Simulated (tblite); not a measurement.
C$_{2}$H$_{3}$F$_{2}$In: energy and gradient calculation

The run: energy and gradient calculation of C$_{2}$H$_{3}$F$_{2}$In, multiplicity 3, SMILES C=[CH][In]([F])[F]. Method and program: GFN1-xTB, R-SCC (tblite 0.8.0).

The geometry is that of the parent species in another charge or spin state. The geometry comes from this level: PBE0-D4/def2-TZVP.

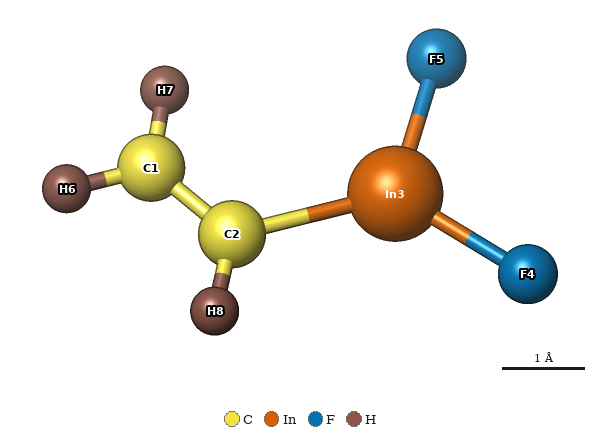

Fig. 1: The structure (ball-and-stick view, seen at a tilt; atoms are numbered from 1 in the order of the input). Sticks mark near contacts. Bond lengths as drawn: C–C 1.33 Å, C–H 1.09 Å, C–In 2.10 Å and F–In 1.94 Å.

## The input (xtb_job.py)
```python
"""GFN1-xTB energy and gradient with ASE"""
import json
import numpy as np
from ase import Atom, Atoms
from tblite.ase import TBLite
from ase.units import kJ, mol as mol_
from ase.units import Debye

atoms = Atoms([
    Atom("C", (0.046500, 0.937600, 1.199900)),
    Atom("C", (-0.561400, -0.067600, 0.580500)),
    Atom("In", (0.154000, -0.799000, -1.252300)),
    Atom("F", (-0.524700, -2.232000, -2.367400)),
    Atom("F", (1.723600, -0.057900, -2.128300)),
    Atom("H", (-0.324800, 1.318600, 2.148900)),
    Atom("H", (0.930100, 1.428000, 0.803500)),
    Atom("H", (-1.443200, -0.527800, 1.015100)),
])
start = atoms.get_positions()

atoms.calc = TBLite(method="GFN1-xTB", multiplicity=3, accuracy=0.1)
print(f"Potential energy: {atoms.get_potential_energy() / (kJ / mol_):.6f} kJ/mol")
print(f"Dipole: {np.linalg.norm(atoms.get_dipole_moment()) / Debye:.4f} D")
for a, q in zip(atoms, atoms.get_charges()):
    print(f"{a.symbol}{a.index + 1} {q:+.4f}")
print("Forces (eV/angstrom):")
for a, F in zip(atoms, atoms.get_forces()):
    print(f"{a.symbol:<2} {F[0]:11.6f} {F[1]:11.6f} {F[2]:11.6f}")
json.dump(dict(energy=atoms.get_potential_energy(), forces=atoms.get_forces().tolist(), dipole=atoms.get_dipole_moment().tolist(), charges=atoms.get_charges().tolist(),
               symbols=atoms.get_chemical_symbols(), start=start.tolist(), final=atoms.positions.tolist()), open("results.json", "w"))
```

Run on 1 thread of Intel Xeon @ 2.70GHz, 189 GiB of memory available, shared host.

Command:
```bash
python xtb_job.py
```

## The program's output
```
------------------------------------------------------------
  cycle        total energy    energy error   density error
------------------------------------------------------------
      1     -17.20037261946  -1.7314501E+01   4.9552484E-01
      2     -17.04738719855   1.5298542E-01   5.4794756E-01
      3     -17.37819456481  -3.3080737E-01   3.7506478E-01
      4     -17.34423213956   3.3962425E-02   2.2870159E-01
      5     -17.39337831038  -4.9146171E-02   1.5705032E-01
      6     -17.43925725376  -4.5878943E-02   6.8831840E-02
      7     -17.44410499339  -4.8477396E-03   7.6311097E-02
      8     -17.44971314308  -5.6081497E-03   4.0540308E-02
      9     -17.45219265779  -2.4795147E-03   2.9714574E-02
     10     -17.44171795412   1.0474704E-02   7.0144443E-02
     11     -17.44509295370  -3.3749996E-03   5.8113346E-02
     12     -17.45371632949  -8.6233758E-03   1.8590115E-02
     13     -17.45440013100  -6.8380151E-04   4.8368893E-03
     14     -17.45445045802  -5.0327024E-05   1.9648819E-03
     15     -17.45446134522  -1.0887193E-05   4.0050664E-04
     16     -17.45445912524   2.2199826E-06   1.0698259E-03
     17     -17.45446177168  -2.6464448E-06   3.7457055E-05
     18     -17.45446177273  -1.0529675E-09   1.9826445E-05
     19     -17.45446177321  -4.7471715E-10   1.3134132E-05
     20     -17.45446177361  -4.0338577E-10   5.9528069E-07
------------------------------------------------------------

 total:                                   0.007 sec
Potential energy: -45826.683081 kJ/mol
Dipole: 5.1095 D
C1 -0.1028
C2 -0.0569
In3 +0.6039
F4 -0.3160
F5 -0.3174
H6 +0.0666
H7 +0.0628
H8 +0.0596
Forces (eV/angstrom):
C     0.642386    0.766452    0.233794
C    -1.988763    0.936635    3.790225
In    0.725624   -0.883128   -2.168199
F    -0.815757   -1.486275   -1.003880
F     1.422740    0.792105   -0.615341
H     0.062318    0.099910   -0.005436
H    -0.012270    0.070344    0.146381
H    -0.036278   -0.296044   -0.377544
```

## Summary

```tsv
quantity	value
outcome	converged
total energy	−17.454462 hartree
largest force	4.382 eV/Å
dipole moment	5.11 D
peak memory	0.067 GiB
```

## Notes

The record of the run, not the program, notes: no spin polarisation.

The tblite run behind this (8 atoms in its input) took 0.2 s on one thread of Intel Xeon at 2.7 GHz. The machine was shared, so the time is rough.
